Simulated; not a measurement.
## Run report: BNH₅OF, geometry relaxation

The run: geometry relaxation of BNH₅OF. Method and program: RKS B3LYP/def2-SVP.

The input holds or restrains some coordinates. It belongs to a series of runs on one base structure; here: pulled along the bonds that form and break, towards end B. Figures and captions count atoms from 1; the log counts them from 0 in places.

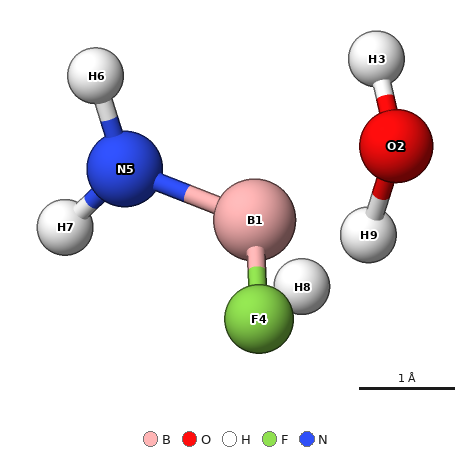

Figure 1. The starting structure (ball-and-stick view, seen at a tilt; atoms are numbered from 1 in the order of the input).

### Input
```yaml
crystal:
  periodic: [false, false, false]
  atoms:
    - { symbol: B, position_ang: [0.0, 0.0, 0.0] }
    - { symbol: O, position_ang: [0.0, 0.0, 1.76] }
    - { symbol: H, position_ang: [-0.9095, -0.2814, 2.0971] }
    - { symbol: F, position_ang: [1.1431, 0.0, -0.66] }
    - { symbol: "N", position_ang: [-1.3423, 0.0, -0.775] }
    - { symbol: H, position_ang: [-2.0112, -0.8164, -0.6764] }
    - { symbol: H, position_ang: [-1.5914, 0.8164, -1.4036] }
    - { symbol: H, position_ang: [0.0668, 1.4124, 0.4698] }
    - { symbol: H, position_ang: [0.0544, 1.1498, 1.3187] }
basis:
  gaussian: { orbitals: def2-SVP }
hamiltonian:
  xc: b3lyp
relax:
  f_tol: 0.15
  max_steps: 25
  restrain:
    - { distance: [0, 7], at: 1.19, k: 30.0 }
    - { distance: [8, 1], at: 1.01, k: 30.0 }
    - { distance: [0, 1], at: 2.61, k: 30.0 }
    - { distance: [8, 7], at: 1.86, k: 30.0 }
```

Hardware: 2 threads of Intel Xeon @ 2.50GHz (Skylake/Cascade Lake), 189 GiB of memory available, shared host.

Launch command:
```bash
dft run input.yaml --threads 2 --pin off --max-ram 3072MiB --backend cpu --events-out ev --progress --plain --runs-dir out
```

### Log
```
The last accepted step is kept in [file] (removed where the run ends without a failure and the disk answers)
Engine: dft, x86_64-unknown-linux-gnu
Functional definition: B3LYP
  parameter a0 = 0.2
  parameter ax = 0.72
  parameter ac = 0.81
  exchange = (1 - a0 - ax)*slater_x + ax*b88_x + a0*exact_x
  correlation = (1 - ac)*vwn_rpa_c + ac*lyp_c
883 factors; integrals over basis functions are off by at most 4.3e-4 eV
mean field evaluation 1: about -6997.5658 eV, gradient 6.8e1 eV
mean field evaluation 2: about -6984.4705 eV, gradient 1.0e2 eV
mean field evaluation 4: about -7005.8784 eV, gradient 5.7e0 eV
mean field evaluation 8: about -7005.9774 eV, gradient 5.4e-2 eV
mean field evaluation 16: about -7005.9774 eV, gradient 4.1e-5 eV
mean field -7005.97742320 eV, -257.4649214806 hartree, gradient 4.1e-5 eV, S^2 0.000000; 0 other end points of the search recorded, 0 dependent functions left out
the calculation of the forces begins
reference -7005.97764422 eV, -257.4649296029 hartree; 17, 17 occupied and 64, 64 virtual orbitals, 883 factors
relax step   1: F+E_penalty+E_count = -7005.97742320 eV  Δ(F+E_penalty+E_count) = +0.000e0 eV  max|allowed force component| = 3.670e0 eV/Å  E_restraint = 27.08387916 eV  max|allowed force component, restraints' pulls added| = 3.225e1 eV/Å  Δτ_max = 0.0000 Å  (26 SCF iters, accepted)
  distance B 0 - H 7 = 1.4900 Å
  distance H 8 - O 1 = 1.2328 Å
  distance B 0 - O 1 = 1.7600 Å
  distance H 8 - H 7 = 0.8887 Å
these checks for a lower state are left out or cut short: starts, cluster_reference, orbital_swaps, neighbouring_geometries, increment
884 factors; integrals over basis functions are off by at most 1.1e-3 eV
mean field -7006.58232511 eV, -257.4871512158 hartree, gradient 8.9e-6 eV, S^2 0.000000; 0 other end points of the search recorded, 0 dependent functions left out
[... from here on the field's lines of each further geometry are left out, up to the last ...]
relax step   2: F+E_penalty+E_count = -7006.58232511 eV  Δ(F+E_penalty+E_count) = -6.049e-1 eV  max|allowed force component| = 4.793e0 eV/Å  E_restraint = 11.75637298 eV  max|allowed force component, restraints' pulls added| = 1.952e1 eV/Å  Δτ_max = 0.1950 Å  (36 SCF iters, accepted)
relax step   3: F+E_penalty+E_count = -7007.62018470 eV  Δ(F+E_penalty+E_count) = -1.038e0 eV  max|allowed force component| = 3.445e0 eV/Å  E_restraint = 2.82402401 eV  max|allowed force component, restraints' pulls added| = 9.257e0 eV/Å  Δτ_max = 0.1948 Å  (35 SCF iters, accepted)
relax step   4: F+E_penalty+E_count = -7008.18982521 eV  Δ(F+E_penalty+E_count) = -5.696e-1 eV  max|allowed force component| = 1.082e0 eV/Å  E_restraint = 0.11589052 eV  max|allowed force component, restraints' pulls added| = 2.379e0 eV/Å  Δτ_max = 0.1947 Å  (33 SCF iters, accepted)
relax step   5: F+E_penalty+E_count = -7008.58675405 eV  Δ(F+E_penalty+E_count) = -3.969e-1 eV  max|allowed force component| = 1.224e0 eV/Å  E_restraint = 0.02447636 eV  max|allowed force component, restraints' pulls added| = 1.224e0 eV/Å  Δτ_max = 0.2000 Å  (35 SCF iters, accepted)
relax step   6: F+E_penalty+E_count = -7008.85532433 eV  Δ(F+E_penalty+E_count) = -2.686e-1 eV  max|allowed force component| = 1.432e0 eV/Å  E_restraint = 0.01152497 eV  max|allowed force component, restraints' pulls added| = 1.491e0 eV/Å  Δτ_max = 0.1949 Å  (28 SCF iters, accepted)
relax step   7: F+E_penalty+E_count = -7009.04784974 eV  Δ(F+E_penalty+E_count) = -1.925e-1 eV  max|allowed force component| = 1.027e0 eV/Å  E_restraint = 0.01370251 eV  max|allowed force component, restraints' pulls added| = 1.027e0 eV/Å  Δτ_max = 0.2000 Å  (28 SCF iters, accepted)
relax step   8: F+E_penalty+E_count = -7009.08391651 eV  Δ(F+E_penalty+E_count) = -3.607e-2 eV  max|allowed force component| = 8.163e-1 eV/Å  E_restraint = 0.01108818 eV  max|allowed force component, restraints' pulls added| = 6.076e-1 eV/Å  Δτ_max = 0.2000 Å  (28 SCF iters, accepted)
relax step   9: F+E_penalty+E_count = -7009.04874216 eV  Δ(F+E_penalty+E_count) = +3.517e-2 eV  max|allowed force component| = 1.347e0 eV/Å  E_restraint = 0.00389314 eV  max|allowed force component, restraints' pulls added| = 1.051e0 eV/Å  Δτ_max = 0.1615 Å  (28 SCF iters, rejected (line search))
relax step  10: F+E_penalty+E_count = -7009.11366028 eV  Δ(F+E_penalty+E_count) = -2.974e-2 eV  max|allowed force component| = 8.044e-1 eV/Å  E_restraint = 0.01104095 eV  max|allowed force component, restraints' pulls added| = 1.568e-1 eV/Å  Δτ_max = 0.0807 Å  (29 SCF iters, accepted)
the calculation of the forces begins
reference -7009.11911291 eV, -257.5803764480 hartree; 17, 17 occupied and 64, 64 virtual orbitals, 883 factors
relax step  11: F+E_penalty+E_count = -7009.11889593 eV  Δ(F+E_penalty+E_count) = -5.236e-3 eV  max|allowed force component| = 7.775e-1 eV/Å  E_restraint = 0.01101431 eV  max|allowed force component, restraints' pulls added| = 8.367e-2 eV/Å  Δτ_max = 0.1000 Å  (29 SCF iters, accepted)
  distance B 0 - H 7 = 1.1986 Å
  distance H 8 - O 1 = 0.9855 Å
  distance B 0 - O 1 = 2.6149 Å
  distance H 8 - H 7 = 1.8662 Å
883 factors; integrals over basis functions are off by at most 7.5e-4 eV
mean field evaluation 96: about -7009.0686 eV, gradient 3.3e0 eV
```

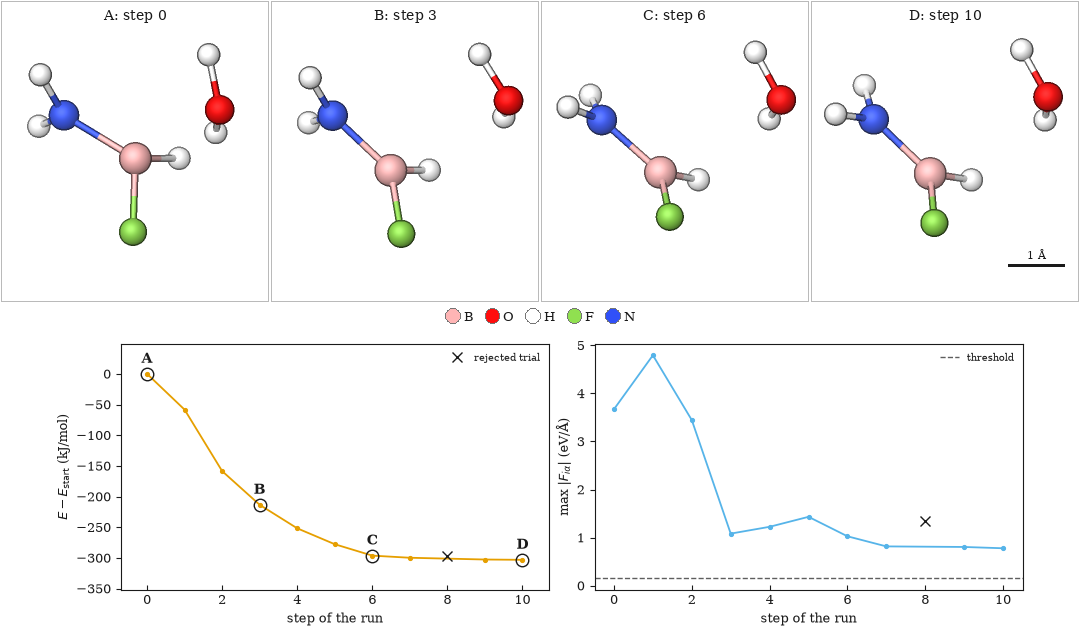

Figure 2. Frames of the restrained relaxation (ball-and-stick view, seen at a tilt) above the curves, on which the letters mark them (the first geometry is step 0 here and step 1 in the log).

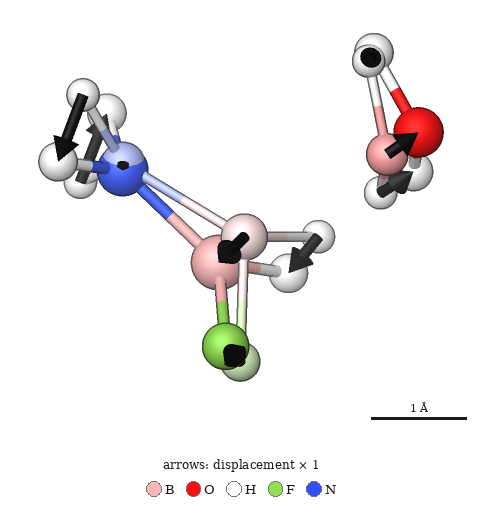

Figure 3. Start (faint) and end (solid) with the displacements as black arrows, at true length (ball-and-stick view, seen at a tilt). The two geometries are laid on each other by the best rigid fit. After 10 geometry steps the energy has fallen by 303.1 kJ/mol. The largest force component goes from 3.7 to 0.78 eV/Å. The line search rejected the trial step at point 8 (counted from 0) and went back. The largest move after the best rigid fit is that of H7, 0.78 Å. Largest moves by element: H 0.78 Å, B 0.59 Å, F 0.46 Å, O 0.40 Å, N 0.08 Å. Among the contacts that change: B1–H8 1.490 → 1.199 Å, O2–H9 1.233 → 0.986 Å, B1–N5 1.550 → 1.400 Å, N5–H6 1.060 → 1.014 Å. Among the angles that change: F4–B1–H8 96.8° → 119.4°, N5–B1–H8 101.3° → 120.0°, H3–O2–H9 114.8° → 103.0°. (Atoms are counted from 1 in the order of the input.)

```
mean field -7009.11889593 eV, -257.5803684741 hartree, gradient 8.5e-6 eV, S^2 0.000000; 1 other end points of the search recorded, 0 dependent functions left out
the calculation of the forces begins
reference -7009.11911291 eV, -257.5803764480 hartree; 17, 17 occupied and 64, 64 virtual orbitals, 883 factors
Total energy: -7009.11911291 eV, -257.5803764480 hartree
Atom 0 at     0.004103     0.391580    -0.437177 Å, force    -0.052803    -0.277971    -0.243745 eV/Å
Atom 1 at    -0.041487     0.061172     2.156339 Å, force     0.042742     0.707632    -0.150699 eV/Å
Atom 2 at    -1.005265    -0.039343     2.154782 Å, force     0.083672     0.022483    -0.022926 eV/Å
Atom 3 at     1.019681    -0.449466    -0.651591 Å, force    -0.002871    -0.002333    -0.014349 eV/Å
Atom 4 at    -1.296114     0.038652    -0.816740 Å, force    -0.005197     0.040770    -0.036518 eV/Å
Atom 5 at    -1.520776    -0.860885    -1.228317 Å, force     0.004528     0.009617     0.016926 eV/Å
Atom 6 at    -2.068175     0.692036    -0.786486 Å, force    -0.006017    -0.032622     0.001455 eV/Å
Atom 7 at     0.229347     1.492709    -0.020781 Å, force     0.067211     0.309945    -0.026804 eV/Å
Atom 8 at     0.088586     0.954345     1.760572 Å, force    -0.131266    -0.777521     0.476660 eV/Å
Dipole moment:    -0.768692     0.235480    -0.167073 e Å
```

### Trajectory as extended XYZ (Å, eV, eV/Å), 11 frames, from step=1 to step=11
```
9
Properties=species:S:1:pos:R:3:forces:R:3 step=1 energy=-7005.97742
B     0.0000    0.0000    0.0000   -3.1117   3.6703   0.2283
O     0.0000    0.0000    1.7600   -1.3835  -3.3909  -0.1675
H    -0.9095   -0.2814    2.0971    1.5362   0.3908  -0.5449
F     1.1431    0.0000   -0.6600    0.6284  -1.3535   0.4262
N    -1.3423    0.0000   -0.7750    1.0766  -1.1790   1.4591
H    -2.0112   -0.8164   -0.6764    0.9118   1.7014  -0.4613
H    -1.5914    0.8164   -1.4036    0.4363  -1.7068   1.0882
H     0.0668    1.4124    0.4698    0.1109   1.9962  -1.5794
H     0.0544    1.1498    1.3187   -0.2049  -0.1286  -0.4487
9
Properties=species:S:1:pos:R:3:forces:R:3 step=2 energy=-7006.58233
B    -0.0182    0.0986   -0.1053   -1.9398   4.7932   0.0001
O     0.0028   -0.0040    1.9038    0.0351   0.8943  -1.6120
H    -0.9143   -0.2860    2.1045    0.3631   0.5951   0.0093
F     1.1602   -0.0164   -0.6719    1.0459  -2.0510  -0.1037
N    -1.3424   -0.0042   -0.7790    0.5185  -1.2483   0.9350
H    -2.0035   -0.8045   -0.6782    0.7172   1.0847  -0.5720
H    -1.5917    0.7999   -1.3968    0.0878  -1.1713   0.8876
H     0.0676    1.4267    0.2754   -0.2253  -0.1920  -0.0257
H     0.0494    1.0707    1.4782   -0.6025  -2.7046   0.4814
9
Properties=species:S:1:pos:R:3:forces:R:3 step=3 energy=-7007.62018
B    -0.0325    0.2253   -0.2476   -0.2455   3.4446  -0.1901
O     0.0150    0.0213    2.0301   -0.0325   0.8988  -0.9102
H    -0.9147   -0.2720    2.1077    0.3779   0.6390  -0.0034
F     1.1826   -0.0542   -0.6838    0.4454  -2.0405  -0.1066
N    -1.3446   -0.0141   -0.7832    0.0986  -0.7471   0.2004
H    -1.9949   -0.7994   -0.6848    0.5128   0.3805  -0.6015
H    -1.5968    0.7854   -1.3867   -0.4180  -0.7293   0.6548
H     0.0606    1.4154    0.1325   -0.2432   0.0742   0.0691
H     0.0352    0.9732    1.6463   -0.4956  -1.9203   0.8875
9
Properties=species:S:1:pos:R:3:forces:R:3 step=4 energy=-7008.18983
B    -0.0300    0.3564   -0.3915    0.9526  -0.0214  -0.0662
O     0.0232    0.0192    2.1359   -0.2659  -0.7151   0.0608
H    -0.9114   -0.2543    2.1111    0.3088   0.2718   0.0515
F     1.1933   -0.1455   -0.6806   -1.0822  -0.7073   0.2054
N    -1.3443   -0.0222   -0.7959    0.6874   0.3695  -0.0324
H    -1.9672   -0.8131   -0.7065    0.3819  -0.1824  -0.5046
H    -1.6400    0.7710   -1.3691   -0.8973  -0.3173   0.3636
H     0.0598    1.4572    0.0465    0.0407   0.9293  -0.0778
H     0.0264    0.9120    1.7807   -0.1260   0.3727  -0.0003
9
Properties=species:S:1:pos:R:3:forces:R:3 step=5 energy=-7008.58675
B    -0.0365    0.4206   -0.4149    0.9378  -0.9675  -0.2796
O     0.0192   -0.0273    2.1362   -0.7504  -0.0122  -0.0023
H    -0.9460   -0.1859    2.2608    0.8785   0.3187  -0.1803
F     1.1424   -0.2291   -0.5683   -0.9622  -0.1153   0.1894
N    -1.3209   -0.0131   -0.8255    0.0580   1.2240  -0.1855
H    -1.8414   -0.8904   -0.8415    0.5841   0.2689  -0.3862
H    -1.7636    0.8224   -1.2504   -0.5054  -1.0017   0.5752
H     0.0842    1.5532   -0.0394   -0.0731   0.5057  -0.1763
H     0.0725    0.8303    1.6737   -0.1673  -0.2207   0.4457
9
Properties=species:S:1:pos:R:3:forces:R:3 step=6 energy=-7008.85532
B    -0.0350    0.4223   -0.4363    1.4317  -0.7468   0.0026
O     0.0046   -0.0166    2.1410    0.1618   0.8522  -0.3811
H    -0.9467   -0.1458    2.2608    0.0086   0.1442  -0.0692
F     1.0920   -0.3210   -0.5326   -0.7482   0.1539   0.0645
N    -1.2991    0.0081   -0.8347   -1.0287   0.8780  -0.3664
H    -1.7190   -0.9152   -0.9782    0.4845   0.5077  -0.2012
H    -1.8709    0.8357   -1.0883   -0.1077  -1.1338   0.3679
H     0.1059    1.5620   -0.0669   -0.0015   0.2702  -0.2005
H     0.0781    0.8513    1.6657   -0.2006  -0.9254   0.7834
9
Properties=species:S:1:pos:R:3:forces:R:3 step=7 energy=-7009.04785
B    -0.0152    0.4069   -0.4221   -0.9497   0.1854  -0.3600
O     0.0323    0.0724    2.1768   -0.1109   0.6470  -0.2470
H    -0.9013   -0.1846    2.2110    0.0631   0.0677  -0.0137
F     0.9790   -0.4349   -0.5149    1.0268  -0.7738  -0.0696
N    -1.3018    0.0467   -0.8563    0.0925   0.4499   0.2071
H    -1.5951   -0.8865   -1.1326    0.0593   0.2121  -0.0781
H    -1.9806    0.7951   -0.9497   -0.2338  -0.3509  -0.0102
H     0.1787    1.5402   -0.0658    0.0667   0.2332  -0.0434
H     0.0139    0.9256    1.6841   -0.0141  -0.6705   0.6151
9
Properties=species:S:1:pos:R:3:forces:R:3 step=8 energy=-7009.08392
B     0.0158    0.3680   -0.4635   -0.3440   0.1336   0.3743
O     0.0046    0.1100    2.1385   -0.1712   0.8066  -0.1139
H    -0.9281   -0.1396    2.2095    0.0239  -0.0540  -0.0044
F     1.0217   -0.4884   -0.5954    0.0464  -0.2378  -0.3441
N    -1.3068    0.0470   -0.8042    0.1181  -0.2564  -0.3617
H    -1.5353   -0.8293   -1.2758   -0.0822   0.2337   0.2108
H    -2.0558    0.7337   -0.7748    0.1634  -0.1946  -0.0810
H     0.2444    1.4680   -0.0460    0.1188   0.3852  -0.1358
H    -0.0506    1.0114    1.7422    0.1268  -0.8163   0.4559
9
Properties=species:S:1:pos:R:3:forces:R:3 step=9 energy=-7009.04874 accepted=F
B     0.0009    0.3405   -0.3920    0.3677  -0.0608  -1.0576
O    -0.0386    0.1118    2.2112   -0.8020   1.0628  -0.6356
H    -1.0075   -0.0527    2.0990    0.9811   0.2011   0.1246
F     1.0371   -0.4607   -0.7194   -0.4810   0.1381   0.3564
N    -1.3009    0.0243   -0.8076   -0.0893  -0.1823   0.0934
H    -1.5223   -0.8388   -1.3052    0.0055   0.2285   0.1937
H    -2.0695    0.6867   -0.7312    0.1727  -0.2205  -0.0438
H     0.2341    1.4563   -0.0159    0.0538   0.1801   0.2279
H     0.0766    1.0134    1.7917   -0.2084  -1.3471   0.7409
9
Properties=species:S:1:pos:R:3:forces:R:3 step=10 energy=-7009.11366
B     0.0145    0.3845   -0.4410   -0.2055  -0.2623  -0.2625
O    -0.0228    0.0953    2.1576    0.0154   0.6994  -0.1439
H    -0.9663   -0.1201    2.1741    0.0259   0.0434  -0.0374
F     1.0172   -0.4641   -0.6714    0.0626  -0.0756   0.0218
N    -1.2970    0.0425   -0.8066    0.0327   0.0546  -0.0346
H    -1.5434   -0.8613   -1.2021    0.0535   0.1213   0.0233
H    -2.0456    0.7253   -0.8181    0.0075  -0.0984   0.0478
H     0.2551    1.4815   -0.0228    0.0608   0.3221  -0.0840
H    -0.0018    0.9971    1.7609   -0.0531  -0.8044   0.4694
9
Properties=species:S:1:pos:R:3:forces:R:3 step=11 energy=-7009.11890
B     0.0041    0.3916   -0.4372   -0.0528  -0.2780  -0.2437
O    -0.0415    0.0612    2.1563    0.0427   0.7076  -0.1507
H    -1.0053   -0.0393    2.1548    0.0837   0.0225  -0.0229
F     1.0197   -0.4495   -0.6516   -0.0029  -0.0023  -0.0143
N    -1.2961    0.0387   -0.8167   -0.0052   0.0408  -0.0365
H    -1.5208   -0.8609   -1.2283    0.0045   0.0096   0.0169
H    -2.0682    0.6920   -0.7865   -0.0060  -0.0326   0.0015
H     0.2293    1.4927   -0.0208    0.0672   0.3099  -0.0268
H     0.0886    0.9543    1.7606   -0.1313  -0.7775   0.4767
```

### Key numbers

- outcome: converged under the restraints of the input
- total energy: −7009.1191 eV
- mean-field energy: −7009.1191 eV
- largest force (length of the vector) at the end, held atoms and coordinates included: 0.921 eV/Å
- wall time: 43 s (CPU time 76 s)
- peak memory: 0.16 GiB
